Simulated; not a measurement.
**CH4BClFGa (SMILES FC[B](Cl)[GaH2]): density, localisation and related maps**

Input

```
crystal:
  periodic: [false, false, false]
  atoms:
    - {symbol: F, position_ang: [1.459767, 0.536171, 1.064998]}
    - {symbol: C, position_ang: [1.245451, 0.534416, -0.314298]}
    - {symbol: B, position_ang: [-0.168367, -0.027081, -0.669015]}
    - {symbol: Cl, position_ang: [-0.579614, -0.089483, -2.372210]}
    - {symbol: Ga, position_ang: [-1.452795, -0.654256, 0.855865]}
    - {symbol: H, position_ang: [2.039214, -0.063935, -0.780657]}
    - {symbol: H, position_ang: [1.367565, 1.563043, -0.678390]}
    - {symbol: H, position_ang: [-1.443172, -2.140272, 1.368086]}
    - {symbol: H, position_ang: [-2.468058, 0.341396, 1.525620]}
basis:
  gaussian: {orbitals: def2-TZVPP}
hamiltonian: {xc: pbe0, dispersion: d4}
output: {orbitals: {seedname: orbitals}}
```

Command:

```sh
dft run in.yaml --threads 4 --pin off --events-out ev --progress --plain --max-ram 10444MiB
```

Geometry: PBE0-D4/def2-TZVP.

Theory: RKS PBE0-D4/def2-TZVPP.

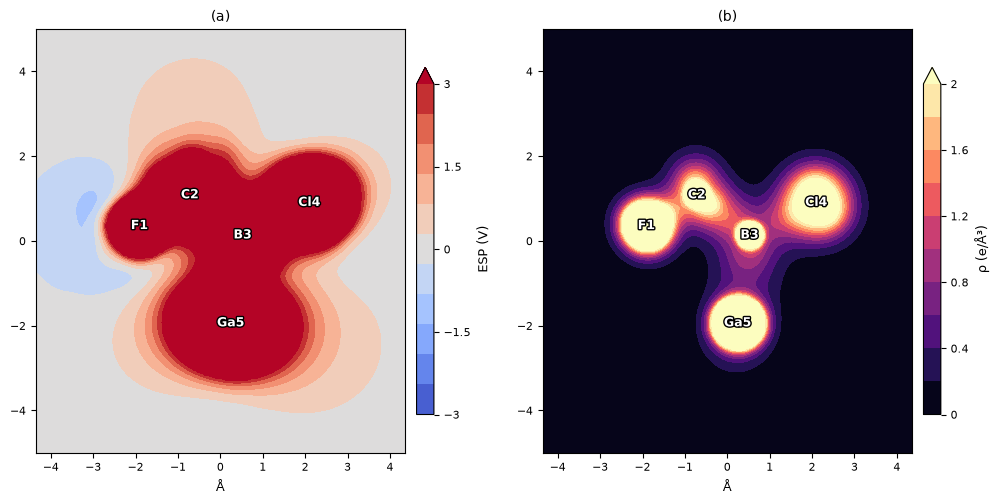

Figure 1. (a) electrostatic potential; (b) total electron density on the plane of atoms C2, B3 and Ga5.

> Describe what can be read from this map.

The plane passes through F, C, B, Cl and Ga nuclei. C–F (1.40 Å): the density is about 2 e/Å³ at the midpoint, with its minimum of 1.6 e/Å³ about 0.5 Å from C. C–B (1.56 Å): the density is about 1.5 e/Å³ at the midpoint. B–Cl (1.75 Å): ρ at the midpoint is about 1.4 e/Å³. Ga–B (2.09 Å): ρ at the midpoint is about 0.68 e/Å³. In this plane, outside the dense part of the molecule, the potential is most negative (−1.0 V) near F1.

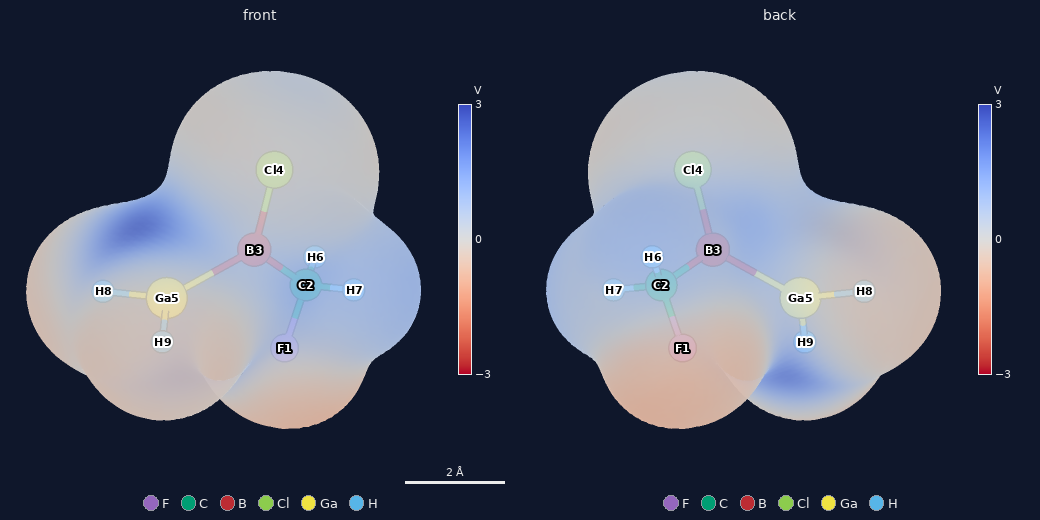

Figure 2. The electrostatic potential painted on the density surface at 0.001 e/bohr³, seen from the front and from behind; red is negative and blue positive.

> Describe the electrostatic potential map.

The most negative region (about −0.7 V) lies over F1, the most positive (about +2.3 V) over Ga5.

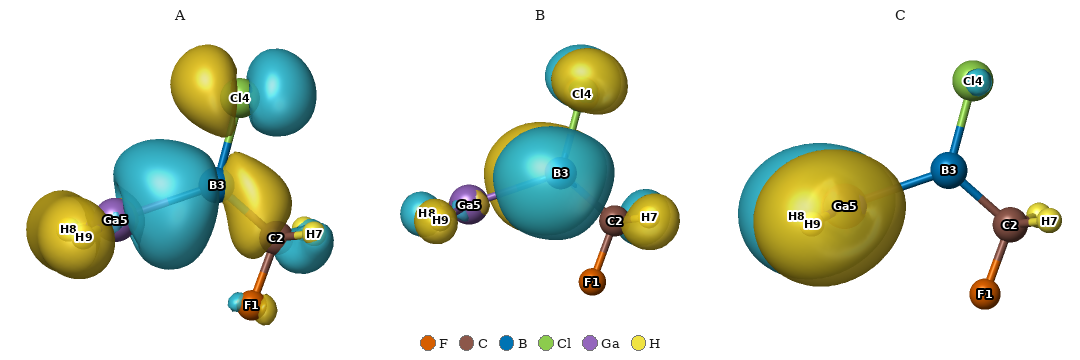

Figure 3. Three frontier orbitals at ±0.1 Å⁻³ᐟ² (yellow and cyan are the two phases), in no order.

> Order the three orbitals by energy and name them.

C is the HOMO−1 (−8.55 eV). It lies mainly on Ga5 (about 40 %), H8 (about 30 %) and H9 (about 30 %). A is the HOMO (−7.45 eV). It lies mainly on Ga5 (about 25 %), B3 (about 25 %), Cl4 (about 20 %), C2 (about 10 %), H8 (about 5 %) and H9 (about 5 %). B is the LUMO (−1.88 eV). It lies mainly on B3 (about 50 %), Cl4 (about 15 %), Ga5 (about 15 %) and C2 (about 10 %).

> What is the HOMO–LUMO gap?

5.57 eV between the orbital energies.

Time and hardware: the PBE0-D4/def2-TZVPP single point behind this (9 atoms in its input) took 6.5 s of wall time on 4 threads of Intel Xeon at 2.5 GHz. The host was shared, so the time is rough. The program was a development build.
